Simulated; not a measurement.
# BrHMgO: ladder of basis sets from a Python script

A script is to give a ladder of basis sets; the system is BrHMgO. SMILES: [OH][Mg][Br].

All numbers are computed with an electronic-structure code through its Python package. The levels of theory stand in the script.

## 1. The structure

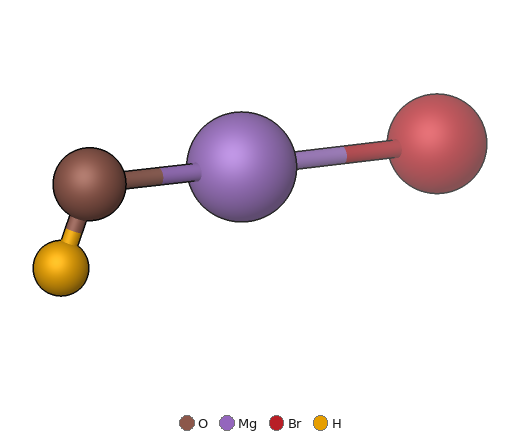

The starting structure, viewed from a chosen angle; oxygen brown, magnesium purple, bromine red, hydrogen amber.

The script holds or builds the structure itself.

## 2. Script

Input file brhmgo_basis.py:

```python
"""Basis-set convergence for BrHMgO."""

import dft as az

mol = (
    az.Crystal.molecule()
    .atom("O", (-0.8389, 0.9303, -0.8845))
    .atom("Mg", (0.4525, -0.1049, 0.1232))
    .atom("Br", (2.1278, -1.4673, 1.4048))
    .atom("H", (-1.6858, 0.5815, -0.6639))
)

model = mol.calculation().functional("b3lyp", dispersion="d4")

energies = {}
for basis in ["cc-pVDZ", "cc-pVTZ"]:
    rep = model.basis(gaussian=basis).run(threads=1, backend="cpu").report
    size = rep["n_frozen"] + rep["n_occupied"][0] + rep["n_virtual"][0]
    energies[basis] = (rep["reference_energy_ev"] / 27.211386246, rep["free_energy_ev"] / 27.211386246)
    print(f"{basis:14s} {size:4d} orbitals  reference {energies[basis][0]:14.6f} Ha  total {energies[basis][1]:14.6f} Ha")

last = energies["cc-pVTZ"][1]
for basis, (_, total) in energies.items():
    print(f"{basis:14s} lies {27.211386 * (total - last):9.4f} eV above cc-pVTZ")
```

## 3. What the engine is handed

The package turns the script's settings into the engine's input (first run):

```yaml
crystal:
  periodic: [false, false, false]
  atoms:
    - { symbol: O, position_ang: [-0.8389, 0.9303, -0.8845] }
    - { symbol: Mg, position_ang: [0.4525, -0.1049, 0.1232] }
    - { symbol: Br, position_ang: [2.1278, -1.4673, 1.4048] }
    - { symbol: H, position_ang: [-1.6858, 0.5815, -0.6639] }
basis:
  gaussian:
    orbitals: cc-pVDZ
hamiltonian:
  xc: b3lyp
  dispersion: d4
```

## 4. The run

Launch:

```sh
python brhmgo_basis.py
```

The program printed:

```text
cc-pVDZ          64 orbitals  reference   -2850.184207 Ha  total   -2850.186980 Ha
cc-pVTZ         121 orbitals  reference   -2850.301360 Ha  total   -2850.304132 Ha
cc-pVDZ        lies    3.1879 eV above cc-pVTZ
cc-pVTZ        lies    0.0000 eV above cc-pVTZ
```

Run time: 6 s. Hardware: 1 thread of Arm Neoverse V1, shared host; peak memory 0.29 GiB.

## 5. Inputs of later runs

The engine's inputs for the other runs:

Run 2, against run 1:

```diff
@@ -10 +10 @@
-    orbitals: cc-pVDZ
+    orbitals: cc-pVTZ
```

## 6. The engine's runs

From the records of these 2 runs:

```
run    basis  energy (eV)  SCF cycles  CPU time (s)
  1  cc-pVDZ  -77557.5388          16             2
  2  cc-pVTZ  -77560.7267          16           3.5
```

## 7. What came out

```
     quantity  value
runs compared      2
```

**Reading.** Against cc-pVDZ: cc-pVTZ -117.2 mHa. The last step alone is -117.15 mHa. From the first set to the last the time grows from 2.0 to 3.5 s. Reading the output:
- The drop along the ladder measures the basis error, and is no property of the molecule.
- The geometry is a force-field or estimated start, not a minimum of this method, and the last set is no limit. Much of the fall in a total is atomic energy, which cancels in bond and reaction energies.
- Total less reference energy is the dispersion correction.
- b3lyp holds the VWN-RPA fit, as in Gaussian; the form of ORCA and Turbomole is b3lyp5.
